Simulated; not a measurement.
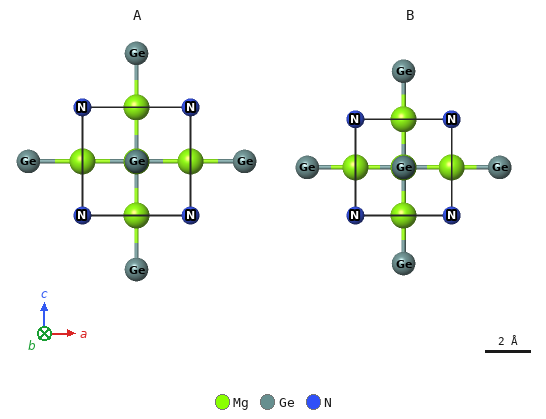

Two geometries of a crystal of Mg3GeN (a generated structure, set up in Pm-3m) (coarse preliminary run), drawn at one scale. One is the start of a relaxation, the other its converged end. The picture is a ball-and-stick view of the cell of the calculation, seen along the b axis.

Computed with an electronic-structure code, DFT PBE, scalar-relativistic, plane waves, PAW. Settings: plane-wave cutoff 420 eV; k-point mesh 4 × 4 × 4; occupations gaussian; smearing width 0.1 eV; no spin polarisation; cell and atoms relaxed; force threshold 0.04 eV/Å; at most 70 steps.

**Which of the two is the end point?**

Structure A is the relaxed one. No atom moves by more than 0.005 Å relative to the cell. The drawn cell changes as follows: a = b = c 4.339 → 4.878 Å (+12.4 %); the volume changes by +42.0 %. Among the contacts that change: Ge–Mg 2.170 → 2.439 Å. The space group stays Pm-3m (No. 221). After 4 accepted moves (6 points after the start) the energy has fallen by 474 meV per atom. All forces vanish by symmetry, so only the cell relaxes. The pressure goes from 29.17 to 0.22 GPa. At 2 points the geometry stayed and the basis and grid were re-selected for the new cell (energy shift of 23.2 meV per atom at most each time).

Time and hardware: the PBE cell relaxation behind this (5 atoms in its input) took 13 s of wall time on one thread of Arm Neoverse V2, with a peak memory of 0.37 GiB. The command was `dft run input.yaml --threads 1 --pin off --max-ram 2560MiB --backend cpu --events-out ev --progress --plain --runs-dir out`. The host was shared, so the time is rough. The program was a development build.
